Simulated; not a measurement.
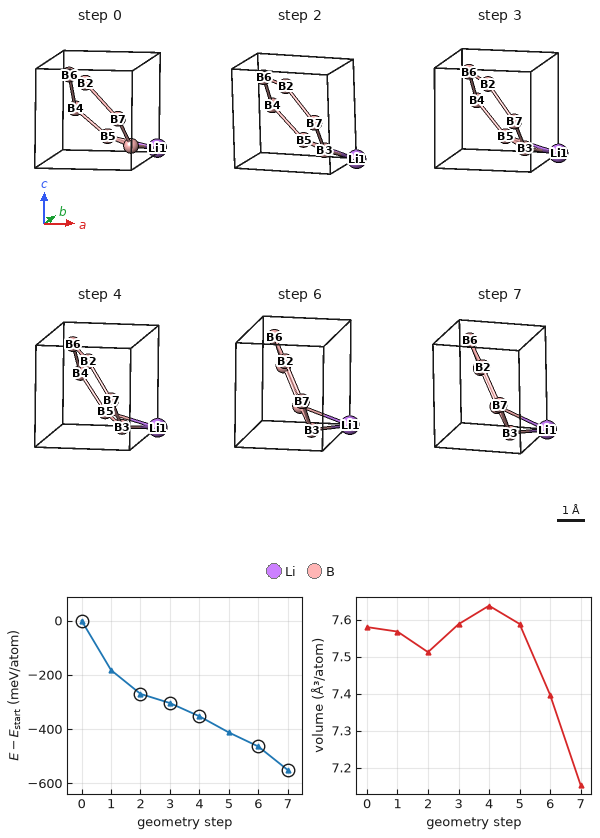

Frames of a relaxation of crystalline LiB$_{6}$ (a generated structure, set up in P1) (coarse preliminary run), marked on the history of the run. Style: ball-and-stick. Shown: the cell of the calculation, slightly off an axis.

Computed with DFT PBE, scalar-relativistic, plane waves, PAW.

Input file:
```yaml
crystal:
  lattice:
    - [2.6449247053, 1.4832210434, 2.1958900326]
    - [-2.6721022702, 1.4795654901, 2.2312050899]
    - [-0.0167545845, -3.006479673, 2.2439649094]
  atoms:
    - { symbol: Li, position: [-0.0107453954, -0.0246332783, 0.0438607122] }
    - { symbol: B, position: [0.4667150063, 0.1687697619, 0.8388684929] }
    - { symbol: B, position: [0.8640443844, 0.4591527136, 0.1580549705] }
    - { symbol: B, position: [0.1682641171, 0.8554175889, 0.4481548621] }
    - { symbol: B, position: [0.5040262146, 0.8606905018, 0.1748019163] }
    - { symbol: B, position: [0.203831161, 0.4942436744, 0.8556966589] }
    - { symbol: B, position: [0.803864512, 0.1863590379, 0.480562387] }
basis:
  ecutwfc: 420
kpoints:
  mp_grid: { grid: [6, 6, 6] }
hamiltonian:
  xc: pbe
scf:
  occupations: { method: gaussian, width: 0.2 }
  lower_state_search: "off"
output:
  forces: true
  stress: true
  eigenvalues: true
relax:
  adjacent_minimum: "off"
  f_tol: 0.025
  max_steps: 60
  cell: { stress_tol: 0.25 }
```

Launched with:
```bash
dft run input.yaml --threads 1 --pin off --max-ram 2560MiB --backend cpu --events-out ev --progress --plain --runs-dir out
```

**What happens along the run?**

The run was cut off at its time limit before the relaxation converged, so the last structure is only a point on the way. The energy falls by 551 meV per atom in 7 geometry steps. The largest force component goes from 5 to 0.81 eV/Å. The pressure goes from 14.89 to 8.29 GPa. B4 moves most relative to the cell: 0.61 Å along [2 1 2]. By element the largest moves are B 0.61 Å, Li 0.21 Å. The drawn cell changes as follows: a 3.744 → 3.358 Å (−10.3 %), b 3.783 → 3.919 Å (+3.6 %), c 3.752 → 3.858 Å (+2.8 %), α 87.6° → 81.5°, β 88.3° → 93.7°, γ 89.9° → 92.7°; the volume changes by −5.6 %. Some distances before and after: B3–B4 2.224 → 3.222 Å, B3–B6 2.751 → 1.767 Å, B4–B7 2.699 → 1.763 Å, B2–B5 1.688 → 2.553 Å. Bonds break: B2–B5 (1.69 → 2.55 Å). Among the angles between lasting bonds that change: B6–B2–B7 116.3° → 156.7°, Li1–B5–Li1 142.1° → 104.6°, B3–B5–B4 122.6° → 154.9°. The space group stays P1 (No. 1). Cost: 4.4 min on 1 thread of AMD EPYC 7571, on a shared host, peak memory 0.46 GiB. From step 0 to 2: B4 moves most (0.26 Å), volume −0.9 %, energy −270 meV per atom. From step 2 to 3: B6 moves most (0.12 Å), volume +1.0 %, energy −33.9 meV per atom. From step 3 to 4: B6 moves most (0.15 Å), volume +0.7 %, energy −48.8 meV per atom. From step 4 to 6: B atoms move most (0.25 Å), volume −3.1 %, energy −111 meV per atom. From step 6 to 7: B2 moves most (0.19 Å), volume −3.3 %, energy −86.6 meV per atom.
